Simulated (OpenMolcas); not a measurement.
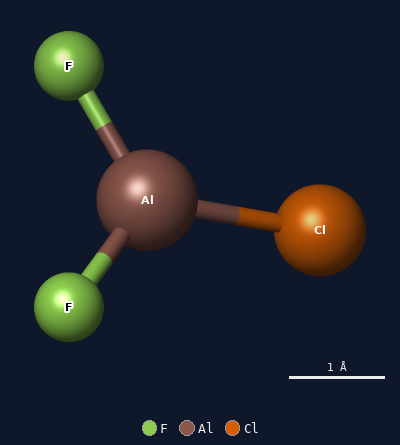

Fig. 1: The structure (ball-and-stick view, seen at a tilt). Sticks mark near contacts. Bond lengths as drawn: Al–Cl 2.01 Å and Al–F 1.64 Å.

Single-point calculation, with input and output: AlClF2

- system: AlClF2
- method: HF/ANO-RCC-MB, RHF, DKH2 (OpenMolcas 26.06)

The geometry comes from this level: GFN2-xTB.

## Log
```
--- Start Module: gateway ---

                                              &GATEWAY

                       available to each process: 1.9 GB of memory, 1 thread

++    Symmetry information:
      ---------------------

                    Character Table for C1

                             E
                    a        1  x, y, xy, Rz, z, xz, Ry, yz, Rx, I
--

++    Basis set information:
      ----------------------

      Basis set label: F.ANO-RCC...2S1P.

      Electronic valence basis set:
      ------------------
      Associated Effective Charge   9.000000 au
      Associated Actual Charge      9.000000 au
      Nuclear Model: Point charge

      Shell  nPrim  nBasis  Cartesian Spherical Contaminant
         s      14       2        X
         p       9       1        X

      Basis set label: AL.ANO-RCC...3S2P.

      Electronic valence basis set:
      ------------------
      Associated Effective Charge  13.000000 au
      Associated Actual Charge     13.000000 au
      Nuclear Model: Point charge

      Shell  nPrim  nBasis  Cartesian Spherical Contaminant
         s      17       3        X
         p      12       2        X

      Basis set label: F.ANO-RCC...2S1P.

      Electronic valence basis set:
      ------------------
      Associated Effective Charge   9.000000 au
      Associated Actual Charge      9.000000 au
      Nuclear Model: Point charge

      Shell  nPrim  nBasis  Cartesian Spherical Contaminant
         s      14       2        X
         p       9       1        X

      Basis set label: CL.ANO-RCC...3S2P.

      Electronic valence basis set:
      ------------------
      Associated Effective Charge  17.000000 au
      Associated Actual Charge     17.000000 au
      Nuclear Model: Point charge

      Shell  nPrim  nBasis  Cartesian Spherical Contaminant
         s      17       3        X
         p      12       2        X
--

++    Molecular structure info:
      -------------------------

                    ************************************************
                    **** Cartesian Coordinates / bohr, angstrom ****
                    ************************************************

     Center  Label                x              y              z                     x              y              z
        1      F1               1.902028       1.282104       2.168139              1.006510       0.678460       1.147330
        2      AL2              0.061662      -0.045335       0.048037              0.032630      -0.023990       0.025420
        3      F3               0.568751      -3.094313      -0.253148              0.300970      -1.637440      -0.133960
        4      CL4             -2.532460       1.857544      -1.963029             -1.340120       0.982970      -1.038790

                    ***************************************
                    *    InterNuclear Distances / bohr    *
                    ***************************************

               1 F1            2 AL2           3 F3            4 CL4
    1 F1       0.000000
    2 AL2      3.105459        0.000000
    3 F3       5.176223        3.105499        0.000000
    4 CL4      6.087887        3.794048        6.087864        0.000000

                    *******************************************
                    *    InterNuclear Distances / angstrom    *
                    *******************************************

               1 F1            2 AL2           3 F3            4 CL4
    1 F1       0.000000
    2 AL2      1.643338        0.000000
    3 F3       2.739139        1.643359        0.000000
    4 CL4      3.221571        2.007724        3.221559        0.000000
--

            Nuclear Potential Energy            199.51215015 au

--- Stop Module: gateway /rc=_RC_ALL_IS_WELL_ ---

--- Start Module: seward ---

                                              &SEWARD

                       available to each process: 1.9 GB of memory, 1 thread

               SEWARD will generate:
                  Multipole Moment integrals up to order  2
                  Kinetic Energy integrals
                  Nuclear Attraction integrals (point charge)
                  One-Electron Hamiltonian integrals
                  Velocity integrals
                  Relativistic Douglas-Kroll-Hess integrals:
                    - Parametrization         : EXP
                    - DKH order of Hamiltonian: 2
                    - DKH order of Properties : 0
                         - multipole moment operators
                         - electric potential operators
                         - contact operators
                  Orbital angular momentum around ( -0.3997   0.2932  -0.3098 )
                  Velocity quadrupole around ( -0.3997   0.2932  -0.3098 )
                  Atomic mean-field integrals
                  Two-Electron Repulsion integrals

                   Integrals are discarded if absolute value <: 1.00E-14
                   Integral cutoff threshold is set to       <: 1.00E-16

            Nuclear Potential Energy            199.51215015 au

      Basis set specifications :
      Symmetry species         a
      Basis functions           28

--- Stop Module: seward /rc=_RC_ALL_IS_WELL_ ---
--- Module seward spent 1 second ---

--- Start Module: scf ---

                                                &SCF

                       available to each process: 1.9 GB of memory, 1 thread

++    Input section:
      --------------

      Header of the integral files:

      Cartesian coordinates in angstrom:
      -----------------------------------------------------
      No.  Label        X            Y            Z
      -----------------------------------------------------
       1   F1         1.00651000   0.67846000   1.14733000
       2   AL2        0.03263000  -0.02399000   0.02542000
       3   F3         0.30097000  -1.63744000  -0.13396000
       4   CL4       -1.34012000   0.98297000  -1.03879000
      -----------------------------------------------------
      Nuclear repulsion energy =  199.51215015
--

++    Orbital specifications:
      -----------------------

      Symmetry species               1
                                     a
      Frozen orbitals                0
      Occupied orbitals             24
      Secondary orbitals             4
      Deleted orbitals               0
      Total number of orbitals      28
      Number of basis functions     28
--

      Molecular charge                           0.000

++    Optimization specifications:
      ----------------------------

      SCF Algorithm: Conventional
      Minimized density differences are used
      Number of density matrices in core                 5
      Maximum number of NDDO SCF iterations            400
      Maximum number of HF SCF iterations              400
      Threshold for SCF energy change             1.00E-09
      Threshold for density matrix                1.00E-04
      Threshold for Fock matrix                   1.50E-04
      Threshold for linear dependence             1.00E-09
      Threshold at which DIIS is turned on        1.50E-01
      Maximum depth in the DIIS procedure                5
      Maximum depth in the BFGS Hessian update          30
      Threshold at which QNR/C2DIIS is turned on  7.50E-02
      Threshold for Norm(delta) (QNR/C2DIIS)      1.00E-03
      All orbitals punched on: SCFORB
--

      Input vectors read from INPORB
      Orbital file label: *Guess orbitals

++ Convergence information
                                   SCF        iterations: Energy and convergence statistics

Iter     Tot. SCF        One-elec.       Two-elec.     Energy      Max Dij or  Max Fij      DNorm      TNorm      AccCon     Time
         Energy          Energy          Energy        Change      Delta Norm                                                in Sec.
   1  -902.329712426 -1651.315405714   549.473543142   0.00E+00    1.64E-01*   1.94E-01*    9.73E+00   1.24E+02   None         0.
   2  -902.391255261 -1651.304928114   549.401522706  -6.15E-02*   3.83E-02*   1.69E-02*    1.08E+00   1.24E+02   EDIIS        0.
   3  -902.394177873 -1651.510557309   549.604229289  -2.92E-03*   1.09E-02*   6.56E-03*    2.11E-01   1.24E+02   c2DIIS       0.
   4  -902.394501815 -1651.543787029   549.637135067  -3.24E-04*   3.07E-03*   1.28E-03*    3.26E-02   1.24E+02   QNRc2DIIS    0.
   5  -902.394522631 -1651.558105820   549.651433043  -2.08E-05*   2.23E-03*   5.49E-04*    3.66E-03   1.24E+02   QNRc2DIIS    0.
   6  -902.394527209 -1651.563302347   549.656624992  -4.58E-06*   1.26E-04    4.67E-05     1.00E-03   1.24E+02   QNRc2DIIS    0.
   7  -902.394527237 -1651.563193910   549.656516526  -2.79E-08*   7.93E-05    1.81E-05     1.77E-04   1.24E+02   QNRc2DIIS    0.
   8  -902.394527242 -1651.563095890   549.656418502  -5.13E-09*   5.59E-06    1.23E-06     3.66E-05   1.24E+02   QNRc2DIIS    0.
   9  -902.394527242 -1651.563089872   549.656412483  -2.96E-11    3.88E-07    2.00E-07     4.57E-04   1.24E+02   QNRc2DIIS    0.

       Convergence after   9 Iterations
--

 *****************************************************************************************************************************
 *                                             SCF/KS-DFT Program, Final results                                             *
 *                                                       Final Results                                                       *
 *****************************************************************************************************************************

::    Total SCF energy                               -902.3945272421
      One-electron energy                           -1651.5630898718
      Two-electron energy                             549.6564124834
      Nuclear repulsion energy                        199.5121501463
      Kinetic energy (interpolated)                   918.5525711995
      Virial theorem                                    0.9824092333
      Total spin, S(S+1)                                0.0000000000
      Total spin, S                                     0.0000000000
      Max non-diagonal density matrix element           0.0000005052
      Max non-diagonal Fock matrix element              0.0000000395

      All orbitals with orbital energies smaller than  E(LUMO)+0.5 are printed

++    Molecular orbitals:
      -------------------

      Title: SCF orbitals

      Molecular orbitals for symmetry species 1: a

          Orbital            1         2         3         4         5         6         7         8         9        10
          Energy         -105.2046  -58.8574  -26.1047  -26.1047  -10.6417   -8.0430   -8.0382   -8.0379   -5.1574   -3.4549
          Occ. No.          2.0000    2.0000    2.0000    2.0000    2.0000    2.0000    2.0000    2.0000    2.0000    2.0000

          Orbital           11        12        13        14        15        16        17        18        19        20
          Energy           -3.4522   -3.4513   -1.5468   -1.5327   -1.1559   -0.6870   -0.6336   -0.6304   -0.6240   -0.5962
          Occ. No.          2.0000    2.0000    2.0000    2.0000    2.0000    2.0000    2.0000    2.0000    2.0000    2.0000

          Orbital           21        22        23        24        25        26        27        28
          Energy           -0.5927   -0.5509   -0.5155   -0.5113    0.0643    0.1016    0.2706    0.3099
          Occ. No.          2.0000    2.0000    2.0000    2.0000    0.0000    0.0000    0.0000    0.0000

--

++    Molecular charges:
      ------------------

      Mulliken charges per centre and basis function type
      ---------------------------------------------------

                F1      AL2     F3      CL4
      1s       2.0001  2.0000  2.0001  2.0000
      2s       1.9542  1.9924  1.9542  2.0001
      2px      1.8883  1.9998  1.9338  2.0000
      2pz      1.8759  1.9998  1.9399  2.0000
      2py      1.9387  1.9996  1.8291  2.0000
      3s       0.0000  0.4505  0.0000  1.9671
      3px      0.0000  0.2547  0.0000  1.8015
      3pz      0.0000  0.2446  0.0000  1.8544
      3py      0.0000  0.2411  0.0000  1.8800
      Total    9.6572 11.1825  9.6572 17.5032

      N-E     -0.6572  1.8175 -0.6572 -0.5032

      Total electronic charge=   48.000000

      Total            charge=   -0.000000
--

++    Static properties:
      ------------------

      LoProp Charges per center

                   F1       AL2      F3       CL4
      Nuclear      9.0000  13.0000   9.0000  17.0000
      Electronic  -9.5010 -11.7173  -9.5010 -17.2807

      Total       -0.5010   1.2827  -0.5010  -0.2807
--

++    Natural Bond Order analysis
      ---------------------------
      Based on LoProp computed density
      -------------------------------------------------------------------------------------
      Atom A       Atom B       Bond Order
      -------------------------------------------------------------------------------------
      NBO located      1.000 non-bonded electrons on atom F1
      NBO located      1.002 non-bonded electrons on atom F1
      NBO located      1.013 non-bonded electrons on atom F1
      NBO located      1.001 non-bonded electrons on atom AL2
      NBO located      1.000 non-bonded electrons on atom AL2
      NBO located      0.995 non-bonded electrons on atom AL2
      NBO located      0.998 non-bonded electrons on atom AL2
      NBO located      0.997 non-bonded electrons on atom AL2
      NBO located      0.976 non-bonded electrons on atom F3
      NBO located      1.000 non-bonded electrons on atom F3
      NBO located      1.002 non-bonded electrons on atom F3
      NBO located      1.009 non-bonded electrons on atom CL4
      NBO located      0.998 non-bonded electrons on atom CL4
      NBO located      1.000 non-bonded electrons on atom CL4
      NBO located      1.000 non-bonded electrons on atom CL4
      NBO located      1.000 non-bonded electrons on atom CL4
      NBO located      1.000 non-bonded electrons on atom CL4
      The remaining    7.545 electrons are to be considered as diffuse
--

++    Molecular properties:
      ---------------------

      Charge (e):
                      =   -0.0000
      Dipole Moment (debye):
      Origin of the operator (angstrom)=   -0.2115    0.1552   -0.1640
                   X= -1.1417E-01               Y=  8.3136E-02               Z= -8.7106E-02           Total=  1.6594E-01
      Quadrupole Moment (debye*angstrom):
      Origin of the operator (angstrom)=   -0.2115    0.1552   -0.1640
                  XX= -3.8645E+01              XY=  2.4558E+00              XZ= -6.6609E+00              YY= -4.3027E+01
                  YZ= -7.2562E-01              ZZ= -3.7701E+01
      In traceless form (debye*angstrom)
                  XX=  1.7192E+00              XY=  3.6836E+00              XZ= -9.9913E+00              YY= -4.8541E+00
                  YZ= -1.0884E+00              ZZ=  3.1349E+00
--

--- Stop Module: scf /rc=_RC_ALL_IS_WELL_ ---

.##################.
.# Happy landing! #.
.##################.

    Timing: Wall=2.17 User=1.77 System=0.36
```

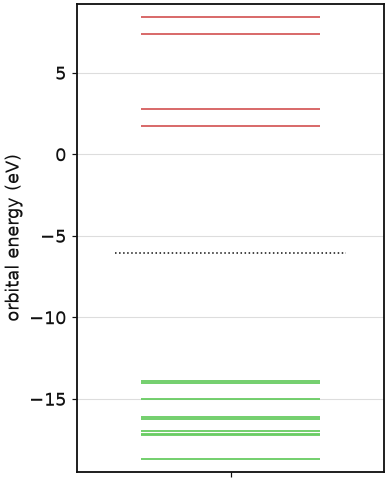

Fig. 2: Orbital energies near the frontier; the dotted line parts filled from empty levels, and levels within 0.02 eV of each other stand side by side. Highest filled −13.91 eV, lowest empty 1.75 eV, 15.66 eV apart.

This output came from the following input.

## Input
```
&GATEWAY
Coord=geom.xyz
Basis=ANO-RCC-MB
Group=NoSym
&SEWARD
&SCF
PrOrbitals=1 1
```

## File geom.xyz
```
4

F      1.006510     0.678460     1.147330
Al     0.032630    -0.023990     0.025420
F      0.300970    -1.637440    -0.133960
Cl    -1.340120     0.982970    -1.038790
```

Launch command:
```bash
export MOLCAS_MEM=1860
pymolcas step1.input > step1.log
```

## Results in brief

| quantity | value |
| --- | --- |
| outcome | converged |
| total energy | −902.394527 hartree |
| basis functions | 28 |
| HOMO | −13.91 eV |
| LUMO | 1.75 eV |
| dipole moment | 0.17 debye |
| hardware | 1 thread of Intel Xeon (Sapphire Rapids), 16 GiB of memory available, shared host |
| wall time | 2.4 s |
| peak memory | 0.41 GiB |
